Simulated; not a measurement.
Geometry relaxation of CH₉NSSn (part 1 of 2)

The run: geometry relaxation of CH₉NSSn. Method and program: RKS PBE0/def2-SVP.

The input holds or restrains some coordinates. It belongs to a series of runs on one base structure; here: pulled along the bonds that form and break, towards end A.

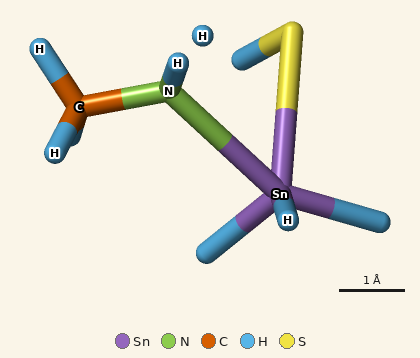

The starting structure (stick view, seen at a tilt). Sticks mark near contacts. Bond lengths as drawn: C–H 1.09 Å, C–N 1.44 Å, H–N 1.01 Å, H–S 1.32 Å, H–Sn 1.70 to 1.73 Å, N–Sn 2.46 Å and S–Sn 2.85 Å.

## Input
```yaml
crystal:
  periodic: [false, false, false]
  atoms:
    - { symbol: Sn, position_ang: [-0.9402, 0.6375, 1.3456] }
    - { symbol: "N", position_ang: [0.2102, 0.3512, -0.8057] }
    - { symbol: C, position_ang: [0.0104, -0.8134, -1.6316] }
    - { symbol: H, position_ang: [-1.9719, 1.7326, 0.5477] }
    - { symbol: H, position_ang: [-1.0522, 1.1393, 2.9932] }
    - { symbol: H, position_ang: [-1.4897, -0.9653, 1.2875] }
    - { symbol: H, position_ang: [1.3606, 0.3445, -0.1306] }
    - { symbol: S, position_ang: [1.9001, 0.5375, 1.571] }
    - { symbol: H, position_ang: [0.2452, 1.1873, -1.3761] }
    - { symbol: H, position_ang: [-0.9474, -0.7475, -2.1523] }
    - { symbol: H, position_ang: [-0.0046, -1.6984, -0.9979] }
    - { symbol: H, position_ang: [0.8051, -0.9275, -2.374] }
    - { symbol: H, position_ang: [1.8745, -0.7779, 1.7234] }
basis:
  gaussian: { orbitals: def2-SVP }
hamiltonian:
  xc: pbe0
relax:
  f_tol: 0.15
  max_steps: 25
  restrain:
    - { distance: [0, 7], at: 3.74, k: 30.0 }
    - { distance: [6, 1], at: 2.32, k: 30.0 }
    - { distance: [0, 1], at: 2.1, k: 30.0 }
    - { distance: [6, 7], at: 1.36, k: 30.0 }
```

Machine: 2 threads of Arm Neoverse V1, 24 GiB of memory available, shared host.

Launch command:
```bash
dft run input.yaml --threads 2 --pin off --max-ram 3072MiB --backend cpu --events-out ev --progress --plain --runs-dir out
```

## What the program printed
```
The last accepted step is kept in [file] (removed where the run ends without a failure and the disk answers)
Engine: dft, aarch64-unknown-linux-gnu
Functional definition: PBE0
  parameter a = 0.25
  parameter kappa = 0.804
  parameter beta = 0.06672455060314922
  exchange = (1 - a)*pbe_x(kappa = kappa, mu = beta*pi^2/3) + a*exact_x
  correlation = pbe_c(beta = beta)
1364 factors; integrals over basis functions are off by at most 3.6e-4 eV
mean field evaluation 1: about -19321.4905 eV, gradient 4.8e1 eV
mean field evaluation 2: about -19309.8348 eV, gradient 8.2e1 eV
mean field evaluation 4: about -19326.7174 eV, gradient 3.9e0 eV
mean field evaluation 8: about -19326.7967 eV, gradient 9.1e-2 eV
mean field evaluation 16: about -19326.7968 eV, gradient 6.3e-5 eV
mean field -19326.79676560 eV, -710.2466809623 hartree, gradient 6.3e-5 eV, S^2 0.000000; 0 other end points of the search recorded, 0 dependent functions left out
the calculation of the forces begins
reference -19326.79679906 eV, -710.2466821920 hartree; 30, 30 occupied and 87, 87 virtual orbitals, 1364 factors
relax step   1: F+E_penalty+E_count = -19326.79676560 eV  Δ(F+E_penalty+E_count) = +0.000e0 eV  max|allowed force component| = 2.739e0 eV/Å  E_restraint = 31.19090575 eV  max|allowed force component, restraints' pulls added| = 2.791e1 eV/Å  Δτ_max = 0.0000 Å  (26 SCF iters, accepted)
  distance Sn 0 - S 7 = 2.8510 Å
  distance H 6 - N 1 = 1.3339 Å
  distance Sn 0 - N 1 = 2.4563 Å
  distance H 6 - S 7 = 1.7955 Å
these checks for a lower state are left out or cut short: starts, cluster_reference, orbital_swaps, neighbouring_geometries, increment
1364 factors; integrals over basis functions are off by at most 3.6e-4 eV
mean field -19325.90727575 eV, -710.2139928134 hartree, gradient 1.6e-5 eV, S^2 0.000000; 0 other end points of the search recorded, 0 dependent functions left out
[... from here on the field's lines of each further geometry are left out, up to the last ...]
relax step   2: F+E_penalty+E_count = -19325.90727575 eV  Δ(F+E_penalty+E_count) = +8.895e-1 eV  max|allowed force component| = 2.529e0 eV/Å  E_restraint = 14.32686548 eV  max|allowed force component, restraints' pulls added| = 1.952e1 eV/Å  Δτ_max = 0.1949 Å  (35 SCF iters, accepted)
relax step   3: F+E_penalty+E_count = -19325.61593210 eV  Δ(F+E_penalty+E_count) = +2.913e-1 eV  max|allowed force component| = 2.356e0 eV/Å  E_restraint = 4.95045880 eV  max|allowed force component, restraints' pulls added| = 1.085e1 eV/Å  Δτ_max = 0.1948 Å  (35 SCF iters, accepted)
relax step   4: F+E_penalty+E_count = -19325.87427642 eV  Δ(F+E_penalty+E_count) = -2.583e-1 eV  max|allowed force component| = 1.733e0 eV/Å  E_restraint = 0.40952489 eV  max|allowed force component, restraints' pulls added| = 4.007e0 eV/Å  Δτ_max = 0.1946 Å  (30 SCF iters, accepted)
relax step   5: F+E_penalty+E_count = -19326.52097303 eV  Δ(F+E_penalty+E_count) = -6.467e-1 eV  max|allowed force component| = 1.090e0 eV/Å  E_restraint = 0.01044193 eV  max|allowed force component, restraints' pulls added| = 6.673e-1 eV/Å  Δτ_max = 0.1981 Å  (30 SCF iters, accepted)
relax step   6: F+E_penalty+E_count = -19326.86213767 eV  Δ(F+E_penalty+E_count) = -3.412e-1 eV  max|allowed force component| = 6.166e-1 eV/Å  E_restraint = 0.00987015 eV  max|allowed force component, restraints' pulls added| = 5.114e-1 eV/Å  Δτ_max = 0.1949 Å  (29 SCF iters, accepted)
relax step   7: F+E_penalty+E_count = -19327.05487426 eV  Δ(F+E_penalty+E_count) = -1.927e-1 eV  max|allowed force component| = 4.495e-1 eV/Å  E_restraint = 0.01163871 eV  max|allowed force component, restraints' pulls added| = 3.594e-1 eV/Å  Δτ_max = 0.1949 Å  (28 SCF iters, accepted)
relax step   8: F+E_penalty+E_count = -19327.13981044 eV  Δ(F+E_penalty+E_count) = -8.494e-2 eV  max|allowed force component| = 4.583e-1 eV/Å  E_restraint = 0.00801185 eV  max|allowed force component, restraints' pulls added| = 1.831e-1 eV/Å  Δτ_max = 0.1999 Å  (27 SCF iters, accepted)
relax step   9: F+E_penalty+E_count = -19327.19089989 eV  Δ(F+E_penalty+E_count) = -5.109e-2 eV  max|allowed force component| = 4.948e-1 eV/Å  E_restraint = 0.00654177 eV  max|allowed force component, restraints' pulls added| = 1.623e-1 eV/Å  Δτ_max = 0.2000 Å  (28 SCF iters, accepted)
relax step  10: F+E_penalty+E_count = -19327.22767002 eV  Δ(F+E_penalty+E_count) = -3.677e-2 eV  max|allowed force component| = 4.589e-1 eV/Å  E_restraint = 0.00575613 eV  max|allowed force component, restraints' pulls added| = 1.937e-1 eV/Å  Δτ_max = 0.1999 Å  (27 SCF iters, accepted)
relax step  11: F+E_penalty+E_count = -19327.25697882 eV  Δ(F+E_penalty+E_count) = -2.931e-2 eV  max|allowed force component| = 4.278e-1 eV/Å  E_restraint = 0.00417741 eV  max|allowed force component, restraints' pulls added| = 3.348e-1 eV/Å  Δτ_max = 0.1923 Å  (28 SCF iters, accepted)
relax step  12: F+E_penalty+E_count = -19327.27831230 eV  Δ(F+E_penalty+E_count) = -2.133e-2 eV  max|allowed force component| = 4.441e-1 eV/Å  E_restraint = 0.00347418 eV  max|allowed force component, restraints' pulls added| = 4.137e-1 eV/Å  Δτ_max = 0.1953 Å  (28 SCF iters, accepted)
relax step  13: F+E_penalty+E_count = -19327.29918230 eV  Δ(F+E_penalty+E_count) = -2.087e-2 eV  max|allowed force component| = 4.875e-1 eV/Å  E_restraint = 0.00095169 eV  max|allowed force component, restraints' pulls added| = 3.886e-1 eV/Å  Δτ_max = 0.1874 Å  (27 SCF iters, accepted)
relax step  14: F+E_penalty+E_count = -19327.30873327 eV  Δ(F+E_penalty+E_count) = -9.551e-3 eV  max|allowed force component| = 3.679e-1 eV/Å  E_restraint = 0.00488325 eV  max|allowed force component, restraints' pulls added| = 3.885e-1 eV/Å  Δτ_max = 0.1998 Å  (28 SCF iters, accepted)
relax step  15: F+E_penalty+E_count = -19327.31191559 eV  Δ(F+E_penalty+E_count) = -3.182e-3 eV  max|allowed force component| = 2.788e-1 eV/Å  E_restraint = 0.00334423 eV  max|allowed force component, restraints' pulls added| = 1.957e-1 eV/Å  Δτ_max = 0.1157 Å  (29 SCF iters, accepted)
the calculation of the forces begins
reference -19327.31647497 eV, -710.2657799297 hartree; 30, 30 occupied and 87, 87 virtual orbitals, 1364 factors
relax step  16: F+E_penalty+E_count = -19327.31644158 eV  Δ(F+E_penalty+E_count) = -4.526e-3 eV  max|allowed force component| = 3.967e-1 eV/Å  E_restraint = 0.00256836 eV  max|allowed force component, restraints' pulls added| = 7.064e-2 eV/Å  Δτ_max = 0.1325 Å  (29 SCF iters, accepted)
  distance Sn 0 - S 7 = 3.7435 Å
  distance H 6 - N 1 = 2.3139 Å
  distance Sn 0 - N 1 = 2.0890 Å
  distance H 6 - S 7 = 1.3596 Å
1364 factors; integrals over basis functions are off by at most 1.1e-3 eV
mean field evaluation 128: about -19327.0127 eV, gradient 1.1e1 eV
```

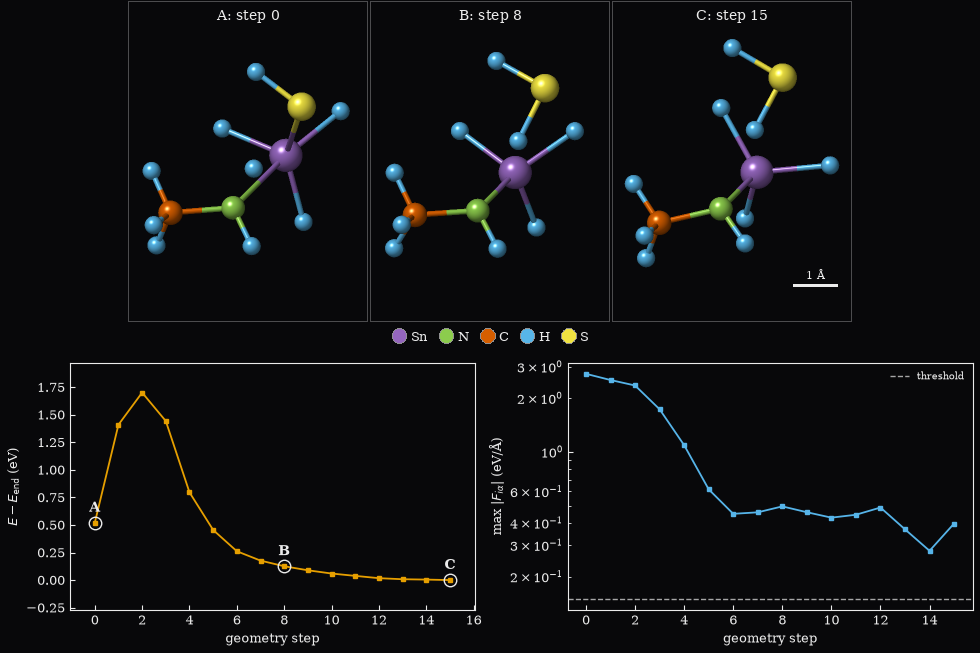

Frames of the restrained relaxation (ball-and-stick view, seen at a tilt) above the curves, on which the letters mark them (the first geometry is step 0 here and step 1 in the log).

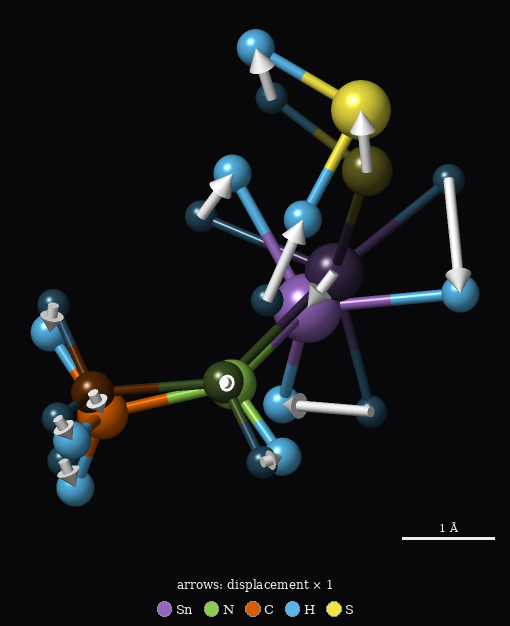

Start (faint) and end (solid) with the displacements as white arrows, at true length (ball-and-stick view, seen at a tilt). The two geometries are laid on each other by the best rigid fit. The largest move after the best rigid fit is that of H5, 1.47 Å. By element the largest moves are H 1.47 Å, S 0.73 Å, Sn 0.50 Å, C 0.30 Å, N 0.17 Å. Among the contacts that change: Sn1–S8 2.851 → 3.743 Å, H7–S8 1.795 → 1.360 Å, Sn1–N2 2.456 → 2.089 Å, S8–H13 1.324 → 1.350 Å. New bonds form: H7–S8 (1.80 → 1.36 Å). Among the angles that change: N2–Sn1–H5 154.2° → 107.1°, N2–Sn1–H4 87.0° → 109.4°, N2–Sn1–H6 90.7° → 106.3°. The energy falls by 0.520 eV in 15 geometry steps. Largest force component: 2.7 eV/Å at the start, 0.4 eV/Å at the end. (Atoms are counted from 1 in the order of the input.)

```
mean field -19327.31644158 eV, -710.2657787026 hartree, gradient 1.1e-5 eV, S^2 0.000000; 1 other end points of the search recorded, 0 dependent functions left out
the calculation of the forces begins
reference -19327.31647497 eV, -710.2657799297 hartree; 30, 30 occupied and 87, 87 virtual orbitals, 1364 factors
Total energy: -19327.31647497 eV, -710.2657799297 hartree
Atom 0 at    -1.179777     0.628207     0.914943 Å, force     0.090318     0.007747    -0.290726 eV/Å
Atom 1 at     0.080772     0.410399    -0.736519 Å, force    -0.076205     0.029875     0.396653 eV/Å
Atom 2 at    -0.220834    -0.632329    -1.696197 Å, force    -0.036068     0.015828     0.070636 eV/Å
Atom 3 at    -2.798103     0.889455     0.369823 Å, force     0.003142    -0.017922    -0.000894 eV/Å
Atom 4 at    -0.636716     1.991252     1.785757 Å, force     0.008641    -0.009682    -0.011233 eV/Å
Atom 5 at    -1.100600    -0.843858     1.776219 Å, force     0.007588    -0.005044    -0.003804 eV/Å
Atom 6 at     1.879414     0.189548     0.702321 Å, force    -0.130985     0.026235    -0.115448 eV/Å
Atom 7 at     2.376859     0.118483     1.965686 Å, force     0.088452    -0.037700     0.023531 eV/Å
Atom 8 at     0.216810     1.306008    -1.201277 Å, force     0.022094     0.013441    -0.014603 eV/Å
Atom 9 at    -1.161468    -0.497975    -2.267868 Å, force    -0.016077     0.008534    -0.016503 eV/Å
Atom 10 at    -0.299291    -1.601746    -1.177779 Å, force     0.012311    -0.038781    -0.022345 eV/Å
Atom 11 at     0.595424    -0.732902    -2.431132 Å, force     0.027549    -0.007665    -0.023128 eV/Å
Atom 12 at     2.247609    -1.224642     1.996225 Å, force    -0.000759     0.015134     0.007862 eV/Å
Dipole moment:    -0.254030    -0.094190    -0.297865 e Å
```

## Trajectory as extended XYZ (Å, eV, eV/Å), 16 frames, from step=1 to step=16
```
13
Properties=species:S:1:pos:R:3:forces:R:3 step=1 energy=-19326.79677
Sn   -0.9402    0.6375    1.3456    1.0212  -0.1390  -0.2960
N     0.2102    0.3512   -0.8057    2.6061  -0.0728   1.9114
C     0.0104   -0.8134   -1.6316   -0.1416   0.3620   0.1770
H    -1.9719    1.7326    0.5477   -0.1009   0.2445  -0.2071
H    -1.0522    1.1393    2.9932    0.1638   0.0545   0.0924
H    -1.4897   -0.9653    1.2875   -0.0427  -0.3113  -0.0894
H     1.3606    0.3445   -0.1306   -2.7388   0.1279  -1.2527
S     1.9001    0.5375    1.5710   -0.4570   0.8443   0.0992
H     0.2452    1.1873   -1.3761   -0.1287   0.4069  -0.1707
H    -0.9474   -0.7475   -2.1523   -0.3239  -0.1643  -0.2541
H    -0.0046   -1.6984   -0.9979   -0.0168  -0.4356   0.1405
H     0.8051   -0.9275   -2.3740    0.2081  -0.1386  -0.2912
H     1.8745   -0.7779    1.7234   -0.0489  -0.7785   0.1407
13
Properties=species:S:1:pos:R:3:forces:R:3 step=2 energy=-19325.90728
Sn   -1.0729    0.6322    1.2620    2.0574  -0.4916   0.2871
N     0.0712    0.3642   -0.7925    2.5287   0.3184   1.3142
C     0.0023   -0.8115   -1.6308   -0.9505   0.4521   0.4628
H    -1.9801    1.7414    0.5402   -1.2768   1.2753  -0.7737
H    -1.0510    1.1382    2.9882    0.3525  -0.1620  -0.7960
H    -1.4928   -0.9728    1.2856   -0.3289  -0.7772  -0.0617
H     1.4932    0.3526    0.0120   -1.1557   0.3343   0.6473
S     2.0672    0.5287    1.5163   -0.6526   0.0602  -0.9790
H     0.2388    1.1895   -1.3775   -0.4478   0.0451   0.3152
H    -0.9511   -0.7529   -2.1577   -0.3701  -0.6231  -0.6124
H    -0.0056   -1.7014   -0.9972   -0.0102  -0.3801   0.0482
H     0.8067   -0.9250   -2.3730    0.2120   0.2025   0.0471
H     1.8741   -0.7834    1.7246    0.0419  -0.2541   0.1009
13
Properties=species:S:1:pos:R:3:forces:R:3 step=3 energy=-19325.61593
Sn   -1.1553    0.6219    1.1968    2.3561  -0.7143   0.2468
N    -0.0658    0.3801   -0.7913    1.8413   0.7716   0.7158
C    -0.0136   -0.8073   -1.6262   -1.0449   0.3294   0.5790
H    -2.0038    1.7634    0.5277   -1.7582   1.7842  -0.8979
H    -1.0446    1.1345    2.9711    0.4327  -0.2656  -1.2146
H    -1.4989   -0.9856    1.2851   -0.4668  -0.9653  -0.0167
H     1.6446    0.3608    0.1343   -0.1515   0.3467   1.0163
S     2.1874    0.5160    1.4794   -0.4407  -0.4624  -0.9145
H     0.2308    1.1880   -1.3696   -0.6135  -0.2259   0.8560
H    -0.9569   -0.7652   -2.1689   -0.3499  -0.9094  -0.8193
H    -0.0064   -1.7048   -0.9968   -0.0462  -0.3067  -0.0068
H     0.8073   -0.9185   -2.3672    0.0899   0.4332   0.3925
H     1.8754   -0.7834    1.7257    0.1515   0.1845   0.0634
```

Time and hardware: the PBE0/def2-SVP relaxation behind this (13 atoms in its input) took 72 s (wall time) on 2 threads of Arm Neoverse V1. The machine was shared with other jobs. The program was a development build.
